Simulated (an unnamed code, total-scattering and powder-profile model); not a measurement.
# A powder scan of AlSn3B4

Simulated profile: kinematic lines, pseudo-Voigt shape with a Gaussian part from the instrument and a Lorentzian part 0.9λ/(D cos θ) + 4ε tan θ from the sample; no absorption or asymmetry.

Set-up: Cu Kα1+Kα2 X-rays, λ = 1.5406 Å (Kα1); 5° to 80° in steps of 0.013°; instrument width H² = U tan²θ + V tan θ + W with U = 0.00558, V = -0.00213, W = 0.00715 deg²; strongest peak 10000 counts, Poisson noise, background 1 % of it at low angle. The phase is pure AlSn3B4. A made-up structure: cell and coordinates come from a r2SCAN relaxation of a made-up starting structure. Peaks picked from the smoothed scan:

```tsv
2θ (°)	height	FWHM (°)
16.987	16.6	0.248
24.120	14.6	0.255
29.647	100.0	0.265
34.364	40.0	0.273
38.557	7.9	0.296
42.424	5.6	0.303
49.371	32.9	0.314
52.579	3.4	0.308
55.668	2.2	0.330
58.642	29.3	0.358
61.511	7.3	0.370
64.340	1.2	0.336
67.068	2.2	0.371
72.391	3.6	0.426
74.994	1.5	0.391
77.575	1.0	0.393
```

Picked widths are read at half the prominence, so those of peaks with close neighbours or at the end of the range are artefacts. Each line has a Kα2 partner, which isn't picked apart here.

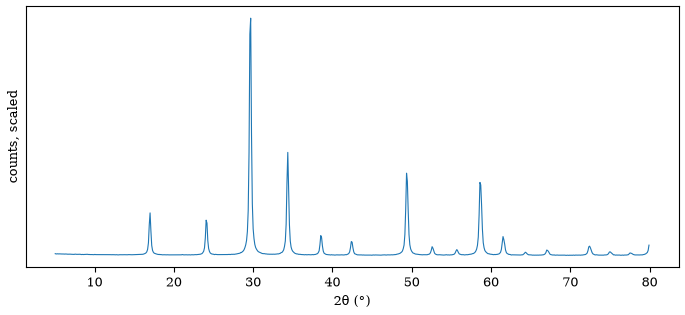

**Task.** Index the well-separated peaks and refine the cell.

On cubic axes (1/d² = (h² + k² + l²)/a²) the peaks free of neighbours at other d are 16.987° = 100, 24.120° = 110, 29.647° = 111, 34.364° = 200, 38.557° = 210, 42.424° = 211, 49.371° = 220, 52.579° = 221+300, 55.668° = 310, 58.642° = 311, 61.511° = 222, 67.068° = 321, 72.391° = 400. Least squares on the picked positions gives a = 5.2170 Å, r.m.s. 0.0096° in 2θ. The other picked peaks are weak, overlap or lie at the end of the range, and are left out of the fit. Where Kα1 and Kα2 aren't resolved the maximum lies above the Kα1 position, which biases the cell low.

The simulation used a = 5.2184 Å in P-43m, with crystallites of 40 nm; 16 lines above 0.2 % of the strongest lie in the range and 16 maxima were picked. The fitted edges miss the true ones by up to 0.0014 Å.

In the true structure no condition holds for general hkl: the lattice is primitive. The space group sets no further condition on zones or rows. Absences alone leave P23, Pm-3, P432, P-43m and Pm-3m; intensities must choose among them.

Cost of the run (unnamed code, cell relaxation, r2SCAN, AlSn3B4, 8 atoms, k-mesh 6×6×6, cutoff 500 eV): 41 s of wall time on 4 threads of Arm Neoverse V2, shared host.

[Logs are printed without paths, hosts, clocks, repeated set-up lines and the standing remarks that a program may print on its own settings, such as how far it seeks lower states.]

[A formula made up here can match a known compound.]
